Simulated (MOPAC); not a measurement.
**Geometry relaxation, with input and output: C2H7GaOS (charge +1) (part 1 of 3)**

System: C2H7GaOS, charge +1, multiplicity 2.
Method: PM6, unrestricted (MOPAC 23.2.5).

The geometry was optimised with PM6.

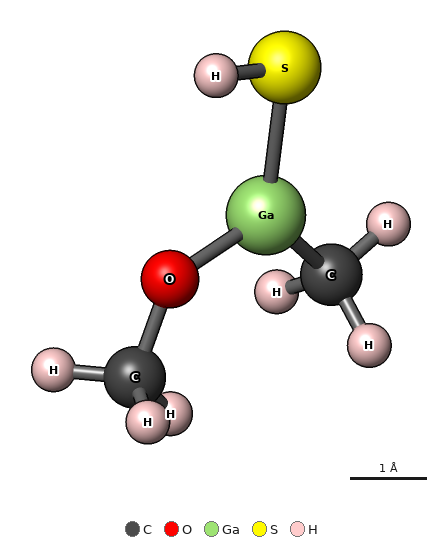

*The structure as given in the input (ball-and-stick view, seen at a tilt). Sticks mark near contacts.*

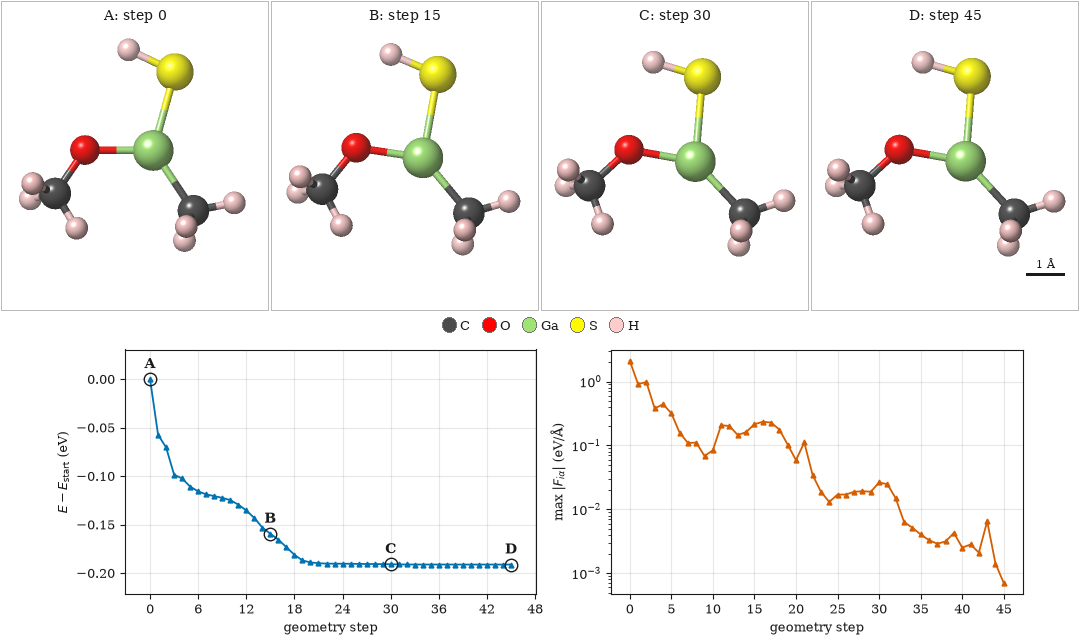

*Frames of the relaxation (ball-and-stick view, seen at a tilt) above the curves, on which the letters mark them (steps are counted from 0).*

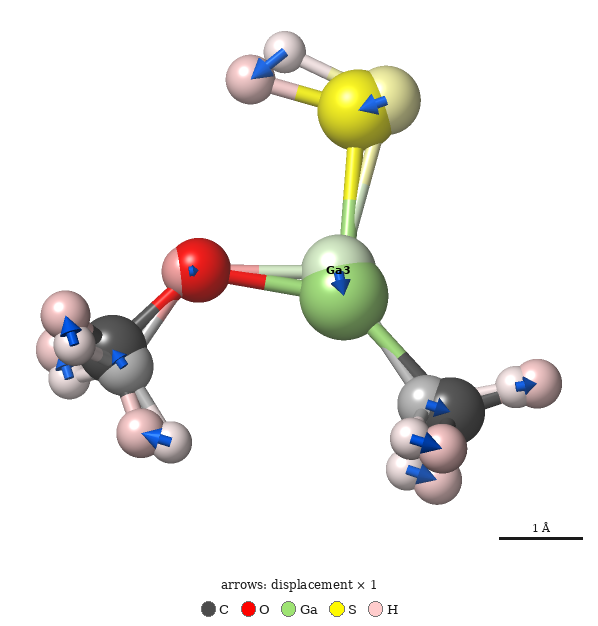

*Start (faint) and end (solid) with the displacements as blue arrows, at true length (ball-and-stick view, seen at a tilt). The two geometries are laid on each other by the best rigid fit.*

The largest move after the best rigid fit is that of H12, 0.54 Å. Largest moves by element: H 0.54 Å, S 0.36 Å, C 0.30 Å, Ga 0.30 Å, O 0.12 Å. Among the contacts that change: Ga3–S5 2.210 → 2.305 Å, O2–Ga3 1.808 → 1.782 Å, Ga3–C4 1.941 → 1.921 Å, C1–O2 1.421 → 1.436 Å. Among the angles that change: O2–Ga3–S5 105.3° → 84.6°, O2–Ga3–C4 123.0° → 141.8°, C1–O2–Ga3 123.8° → 126.8°. After 45 geometry steps the energy has fallen by 0.191 eV. The largest force component goes from 2.1 to 0.0007 eV/Å. (Atoms are counted from 1 in the order of the input.)

These pictures come from the run below.

Input file (mol.mop)
```
CYCLES=300 UHF GNORM=0.05 DISP DOUBLET CHARGE=1 PM6 AUX(PRECISION=9) THREADS=1
C2H7GaOS charge 1

C     -1.839515 +1    -0.054419 +1    -0.743546 +1
O     -1.225143 +1    -0.060174 +1     0.538316 +1
Ga     0.563436 +1    -0.001320 +1     0.796289 +1
C      1.840522 +1     0.072106 +1    -0.663085 +1
S      0.836550 +1    -0.034828 +1     2.989268 +1
H     -2.448393 +1    -0.970357 +1    -0.787746 +1
H     -2.493986 +1     0.830347 +1    -0.760271 +1
H     -1.150412 +1    -0.024379 +1    -1.592010 +1
H      1.696125 +1     0.978534 +1    -1.273902 +1
H      2.879580 +1     0.082615 +1    -0.296370 +1
H      1.733853 +1    -0.798453 +1    -1.331006 +1
H     -0.457285 +1    -0.088429 +1     3.398955 +1
```

Launch command:
```bash
mopac mol.mop
```

What the program printed
```
MOPAC v23.2.5
PM6 CALCULATION RESULTS

 *  PM6        - The PM6 Hamiltonian to be used
 *  DOUBLET    - SPIN STATE DEFINED AS A DOUBLET
 *  UHF        - UNRESTRICTED HARTREE-FOCK CALCULATION
 *
 *
 *
 *                 CHARGE ON SYSTEM = +1
 *
 *
 *
 *  THREADS=1  - MULTI-THREADING NOT USED
 *  CYCLES=    - DO A MAXIMUM OF 300 STEPS
 *  GNORM      - EXIT WHEN GRADIENT NORM DROPS BELOW 0.050
 *  AUX        - OUTPUT AUXILIARY INFORMATION
 *  DISP       - PRINT DISPERSION AND HYDROGEN BOND ENERGIES
CYCLES=300 UHF GNORM=0.05 DISP DOUBLET CHARGE=1 PM6 AUX(PRECISION=9) THREADS=1
 C2H7GaOS charge 1

   ATOM   CHEMICAL          X               Y               Z
  NUMBER   SYMBOL      (ANGSTROMS)     (ANGSTROMS)     (ANGSTROMS)

     1       C         -1.83951500  *  -0.05441900  *  -0.74354600  *
     2       O         -1.22514300  *  -0.06017400  *   0.53831600  *
     3      Ga          0.56343600  *  -0.00132000  *   0.79628900  *
     4       C          1.84052200  *   0.07210600  *  -0.66308500  *
     5       S          0.83655000  *  -0.03482800  *   2.98926800  *
     6       H         -2.44839300  *  -0.97035700  *  -0.78774600  *
     7       H         -2.49398600  *   0.83034700  *  -0.76027100  *
     8       H         -1.15041200  *  -0.02437900  *  -1.59201000  *
     9       H          1.69612500  *   0.97853400  *  -1.27390200  *
    10       H          2.87958000  *   0.08261500  *  -0.29637000  *
    11       H          1.73385300  *  -0.79845300  *  -1.33100600  *
    12       H         -0.45728500  *  -0.08842900  *   3.39895500  *

          CARTESIAN COORDINATES

    NO.       ATOM           X           Y           Z

     1         C         -1.8395     -0.0544     -0.7435
     2         O         -1.2251     -0.0602      0.5383
     3        Ga          0.5634     -0.0013      0.7963
     4         C          1.8405      0.0721     -0.6631
     5         S          0.8366     -0.0348      2.9893
     6         H         -2.4484     -0.9704     -0.7877
     7         H         -2.4940      0.8303     -0.7603
     8         H         -1.1504     -0.0244     -1.5920
     9         H          1.6961      0.9785     -1.2739
    10         H          2.8796      0.0826     -0.2964
    11         H          1.7339     -0.7985     -1.3310
    12         H         -0.4573     -0.0884      3.3990

           Empirical Formula: C2 H7 O Ga S  =    12 atoms

      MOLECULAR POINT GROUP   :   Cs

 DOUBLET STATE CALCULATION

          UHF CALCULATION, NO. OF ALPHA ELECTRONS =   15
                           NO. OF BETA  ELECTRONS =   14

          Geometry optimization using EF

          DIAGONAL MATRIX USED AS START HESSIAN

 CYCLE:     1 TIME:   0.008 TIME LEFT:  2.00D  GRAD.:    66.408 HEAT:  143.5340
 CYCLE:     2 TIME:   0.008 TIME LEFT:  2.00D  GRAD.:    43.652 HEAT:  142.2115
 CYCLE:     3 TIME:   0.008 TIME LEFT:  2.00D  GRAD.:    38.638 HEAT:  141.9113
 CYCLE:     4 TIME:   0.008 TIME LEFT:  2.00D  GRAD.:    17.884 HEAT:  141.2635
 CYCLE:     5 TIME:   0.008 TIME LEFT:  2.00D  GRAD.:    18.336 HEAT:  141.1725
 CYCLE:     6 TIME:   0.000 TIME LEFT:  2.00D  GRAD.:    11.073 HEAT:  140.9798
 CYCLE:     7 TIME:   0.008 TIME LEFT:  2.00D  GRAD.:     7.793 HEAT:  140.8652
 CYCLE:     8 TIME:   0.000 TIME LEFT:  2.00D  GRAD.:     5.428 HEAT:  140.7958
 CYCLE:     9 TIME:   0.008 TIME LEFT:  2.00D  GRAD.:     6.403 HEAT:  140.7535
 CYCLE:    10 TIME:   0.000 TIME LEFT:  2.00D  GRAD.:     4.164 HEAT:  140.7126
 CYCLE:    11 TIME:   0.008 TIME LEFT:  2.00D  GRAD.:     4.868 HEAT:  140.6588
 CYCLE:    12 TIME:   0.000 TIME LEFT:  2.00D  GRAD.:     8.149 HEAT:  140.5514
 CYCLE:    13 TIME:   0.008 TIME LEFT:  2.00D  GRAD.:    11.501 HEAT:  140.4129
 CYCLE:    14 TIME:   0.000 TIME LEFT:  2.00D  GRAD.:     9.553 HEAT:  140.2334
 CYCLE:    15 TIME:   0.008 TIME LEFT:  2.00D  GRAD.:     8.023 HEAT:  140.0071
 CYCLE:    16 TIME:   0.008 TIME LEFT:  2.00D  GRAD.:     9.036 HEAT:  139.8585
 CYCLE:    17 TIME:   0.000 TIME LEFT:  2.00D  GRAD.:     9.576 HEAT:  139.7177
 CYCLE:    18 TIME:   0.008 TIME LEFT:  2.00D  GRAD.:     9.557 HEAT:  139.5388
 CYCLE:    19 TIME:   0.000 TIME LEFT:  2.00D  GRAD.:     7.546 HEAT:  139.3575
 CYCLE:    20 TIME:   0.008 TIME LEFT:  2.00D  GRAD.:     4.964 HEAT:  139.2246
 CYCLE:    21 TIME:   0.000 TIME LEFT:  2.00D  GRAD.:     3.189 HEAT:  139.1761
 CYCLE:    22 TIME:   0.008 TIME LEFT:  2.00D  GRAD.:     3.987 HEAT:  139.1586
 CYCLE:    23 TIME:   0.000 TIME LEFT:  2.00D  GRAD.:     1.321 HEAT:  139.1484
 CYCLE:    24 TIME:   0.008 TIME LEFT:  2.00D  GRAD.:     0.819 HEAT:  139.1465
 CYCLE:    25 TIME:   0.000 TIME LEFT:  2.00D  GRAD.:     0.707 HEAT:  139.1457
 CYCLE:    26 TIME:   0.008 TIME LEFT:  2.00D  GRAD.:     0.803 HEAT:  139.1440
 CYCLE:    27 TIME:   0.000 TIME LEFT:  2.00D  GRAD.:     0.855 HEAT:  139.1420
 CYCLE:    28 TIME:   0.008 TIME LEFT:  2.00D  GRAD.:     0.788 HEAT:  139.1401
 CYCLE:    29 TIME:   0.000 TIME LEFT:  2.00D  GRAD.:     0.872 HEAT:  139.1383
 CYCLE:    30 TIME:   0.008 TIME LEFT:  2.00D  GRAD.:     1.010 HEAT:  139.1364
 CYCLE:    31 TIME:   0.000 TIME LEFT:  2.00D  GRAD.:     1.176 HEAT:  139.1337
 CYCLE:    32 TIME:   0.008 TIME LEFT:  2.00D  GRAD.:     1.217 HEAT:  139.1299
 CYCLE:    33 TIME:   0.000 TIME LEFT:  2.00D  GRAD.:     0.645 HEAT:  139.1279
 CYCLE:    34 TIME:   0.008 TIME LEFT:  2.00D  GRAD.:     0.339 HEAT:  139.1270
 CYCLE:    35 TIME:   0.000 TIME LEFT:  2.00D  GRAD.:     0.249 HEAT:  139.1268
 CYCLE:    36 TIME:   0.008 TIME LEFT:  2.00D  GRAD.:     0.203 HEAT:  139.1267
 CYCLE:    37 TIME:   0.000 TIME LEFT:  2.00D  GRAD.:     0.201 HEAT:  139.1266
 CYCLE:    38 TIME:   0.008 TIME LEFT:  2.00D  GRAD.:     0.183 HEAT:  139.1265
 CYCLE:    39 TIME:   0.008 TIME LEFT:  2.00D  GRAD.:     0.166 HEAT:  139.1264
 CYCLE:    40 TIME:   0.000 TIME LEFT:  2.00D  GRAD.:     0.198 HEAT:  139.1264
 CYCLE:    41 TIME:   0.008 TIME LEFT:  2.00D  GRAD.:     0.135 HEAT:  139.1263
 CYCLE:    42 TIME:   0.000 TIME LEFT:  2.00D  GRAD.:     0.134 HEAT:  139.1263
 CYCLE:    43 TIME:   0.008 TIME LEFT:  2.00D  GRAD.:     0.090 HEAT:  139.1262
 CYCLE:    44 TIME:   0.000 TIME LEFT:  2.00D  GRAD.:     0.276 HEAT:  139.1265
 CYCLE:    45 TIME:   0.008 TIME LEFT:  2.00D  GRAD.:     0.059 HEAT:  139.1262
 CYCLE:    46 TIME:   0.000 TIME LEFT:  2.00D  GRAD.:     0.044 HEAT:  139.1262

     GRADIENT =  0.04388 IS LESS THAN CUTOFF =  0.05000

 -------------------------------------------------------------------------------
 CYCLES=300 UHF GNORM=0.05 DISP DOUBLET CHARGE=1 PM6 AUX(PRECISION=9) THREADS=1
 C2H7GaOS charge 1

     GEOMETRY OPTIMISED USING EIGENVECTOR FOLLOWING (EF).
     SCF FIELD WAS ACHIEVED

                              PM6 CALCULATION

          FINAL HEAT OF FORMATION =        139.12616 KCAL/MOL =     582.10384 KJ/MOL

          TOTAL ENERGY            =     -19788.03082 KCAL/MOL = ELECTRONIC ENERGY + CORE-CORE REPULSION
          ENERGY OF ATOMS         =      19927.15698 KCAL/MOL
                              SUM =        139.12616 KCAL/MOL
          DISPERSION ENERGY       =          0.00000 KCAL/MOL
                              SUM =        139.12616 KCAL/MOL = FINAL HEAT OF FORMATION

          TOTAL ENERGY            =       -858.09023 EV
          ELECTRONIC ENERGY       =      -2787.86522 EV
          CORE-CORE REPULSION     =       1929.77498 EV
          COSMO AREA              =        147.74 SQUARE ANGSTROMS
          COSMO VOLUME            =        135.47 CUBIC ANGSTROMS

          GRADIENT NORM           =          0.04388          =       0.01267 PER ATOM
          IONIZATION POTENTIAL    =         15.067184 EV
          ALPHA SOMO LUMO (EV)    =        -15.148 -5.919
          BETA  SOMO LUMO (EV)    =        -15.067 -8.057
          NO. OF ALPHA ELECTRONS  =         15
          NO. OF BETA  ELECTRONS  =         14
          MOLECULAR WEIGHT        =        148.8717         POINT GROUP:  Cs

          MOLECULAR DIMENSIONS (Angstroms)

            Atom       Atom       Distance
            H    10    H     6     5.84011
            H    12    H    11     4.66697
            H     7    S     5     2.21084

          SCF CALCULATIONS        =         50

          WALL-CLOCK TIME         =      0.219 SECONDS
          COMPUTATION TIME        =      0.157 SECONDS

   ATOM   CHEMICAL          X               Y               Z
  NUMBER   SYMBOL      (ANGSTROMS)     (ANGSTROMS)     (ANGSTROMS)

     1       C         -2.01606644  *  -0.06586052  *  -0.45833141  *
     2       O         -1.11078969  *  -0.05938158  *   0.65695709  *
     3      Ga          0.66840202  *   0.00667533  *   0.58767566  *
     4       C          2.12897065  *   0.08293274  *  -0.65705884  *
     5       S          0.54459136  *  -0.04315160  *   2.88906355  *
     6       H         -2.61391598  *  -0.98520707  *  -0.33931606  *
     7       H         -2.65368242  *   0.82370414  *  -0.32239467  *
     8       H         -1.53902568  *  -0.04697287  *  -1.44199391  *
     9       H          2.05899076  *   0.99459016  *  -1.29145576  *
    10       H          3.12248902  *   0.09698940  *  -0.16774527  *
    11       H          2.10906342  *  -0.79402199  *  -1.34185428  *
    12       H         -0.79280294  *  -0.09979901  *   3.08471354  *

                             CARTESIAN COORDINATES

   1    C       -2.016066436    -0.065860522    -0.458331405
   2    O       -1.110789686    -0.059381575     0.656957091
   3   Ga        0.668402017     0.006675325     0.587675662
   4    C        2.128970654     0.082932738    -0.657058842
   5    S        0.544591357    -0.043151599     2.889063553
   6    H       -2.613915979    -0.985207072    -0.339316059
   7    H       -2.653682420     0.823704141    -0.322394667
   8    H       -1.539025682    -0.046972871    -1.441993914
   9    H        2.058990758     0.994590157    -1.291455758
  10    H        3.122489025     0.096989399    -0.167745271
  11    H        2.109063417    -0.794021986    -1.341854278
  12    H       -0.792802938    -0.099799007     3.084713536

           Empirical Formula: C2 H7 O Ga S  =    12 atoms

      MOLECULAR POINT GROUP   :   Cs

          ALPHA EIGENVALUES
 -35.04501 -33.33994 -29.38905 -28.37817 -22.72595 -19.87303 -19.48433 -19.44824
 -18.29081 -18.27834 -18.15171 -16.28907 -15.73753 -15.64643 -15.14814  -5.91927
  -5.44346  -4.88393  -4.48185  -4.34811  -4.34523  -4.21321  -3.31849  -2.16765
  -1.65517  -0.20096   1.11588   1.14532   1.75225   1.81077   1.98219   2.27101

           BETA EIGENVALUES
 -33.30519 -30.75302 -29.37882 -28.15932 -22.64321 -19.66612 -19.38805 -19.38592
 -18.28436 -18.26929 -17.79037 -15.61346 -15.19451 -15.06718  -8.05682  -6.31689
  -5.66548  -4.75333  -4.59620  -4.38758  -4.28192  -4.16809  -3.24149  -2.09219
  -1.64882  -0.18318   1.11058   1.14197   1.75240   1.81364   1.98068   2.27308

              NET ATOMIC CHARGES AND DIPOLE CONTRIBUTIONS

  ATOM NO.   TYPE          CHARGE      No. of ELECS.   s-Pop       p-Pop       d-Pop
    1          C          -0.156463        4.1565     1.10226     3.05420
    2          O          -0.494652        6.4947     1.81396     4.68070
    3         Ga           0.398936        2.6011     1.25585     1.34521
    4          C          -0.464836        4.4648     1.09474     3.37010
    5          S           0.386948        5.6131     1.89970     3.55446     0.15890
    6          H           0.167198        0.8328     0.83280
    7          H           0.166551        0.8334     0.83345
    8          H           0.143722        0.8563     0.85628
    9          H           0.212392        0.7876     0.78761
   10          H           0.203351        0.7966     0.79665
   11          H           0.212366        0.7876     0.78763
   12          H           0.224489        0.7755     0.77551
 DIPOLE           X         Y         Z       TOTAL
 POINT-CHG.     1.329     0.019     1.538     2.033
 HYBRID        -0.304    -0.019     0.392     0.496
 SUM            1.025    -0.000     1.930     2.185

          ATOMIC ORBITAL ELECTRON POPULATIONS

     Atom    s        px        py        pz      x^2-y^2     xz        z^2       yz        xy
    1  C   1.10226   0.95536   1.17228   0.92655
    2  O   1.81396   1.37844   1.79514   1.50712
    3 Ga   1.25585   0.58121   0.24550   0.51850
    4  C   1.09474   1.06544   1.20705   1.09761
    5  S   1.89970   1.15933   0.99860   1.39653   0.10771   0.00599   0.04235   0.00201   0.00085
    6  H   0.83280
    7  H   0.83345
    8  H   0.85628
    9  H   0.78761
   10  H   0.79665
   11  H   0.78763
   12  H   0.77551

                    (SZ)    =    0.500000
                    (S**2)  =    0.775901

          ATOMIC ORBITAL SPIN POPULATIONS

    Atom   Total    s     px     py     pz   x^2-y^2  xz     z^2    yz     xy
         Atomic
    1  C -0.0061 -0.001 -0.004  0.000 -0.002
    2  O  0.0416  0.001  0.002  0.035  0.003
    3 Ga -0.0443 -0.004 -0.001 -0.010 -0.029
    4  C -0.0136 -0.001 -0.005 -0.000 -0.008
    5  S  1.0452  0.025  0.070  0.969  0.041 -0.051 -0.003 -0.007  0.001 -0.000
    6  H  0.0014  0.001
    7  H  0.0015  0.001
    8  H  0.0001  0.000
    9  H -0.0003 -0.000
   10  H  0.0003  0.000
   11  H -0.0003 -0.000
   12  H -0.0255 -0.025

 *                    *
 * JOB ENDED NORMALLY *
 *                    *

 TOTAL JOB TIME:             0.22 SECONDS

 == MOPAC DONE ==
```

Trajectory as extended XYZ (Å, eV, eV/Å), 39 of the 46 frames kept, from step=0 to step=45
```
12
Properties=species:S:1:pos:R:3:forces:R:3 step=0 energy=6.22422
C    -1.8395   -0.0544   -0.7435    0.0635   0.0110  -0.3995
O    -1.2251   -0.0602    0.5383    0.6715   0.0061   0.8791
Ga    0.5634   -0.0013    0.7963   -0.6191   0.0202  -2.1258
C     1.8405    0.0721   -0.6631    0.0615  -0.0106   0.5778
S     0.8366   -0.0348    2.9893   -0.2913  -0.0336   1.1751
H    -2.4484   -0.9704   -0.7877   -0.0519  -0.0899   0.0464
H    -2.4940    0.8303   -0.7603   -0.0571   0.0848   0.0480
H    -1.1504   -0.0244   -1.5920   -0.0027   0.0008  -0.0866
H     1.6961    0.9785   -1.2739   -0.0700   0.1514  -0.0934
H     2.8796    0.0826   -0.2964    0.1685   0.0052  -0.0698
H     1.7339   -0.7985   -1.3310   -0.0646  -0.1490  -0.0996
H    -0.4573   -0.0884    3.3990    0.1917   0.0037   0.1482
```
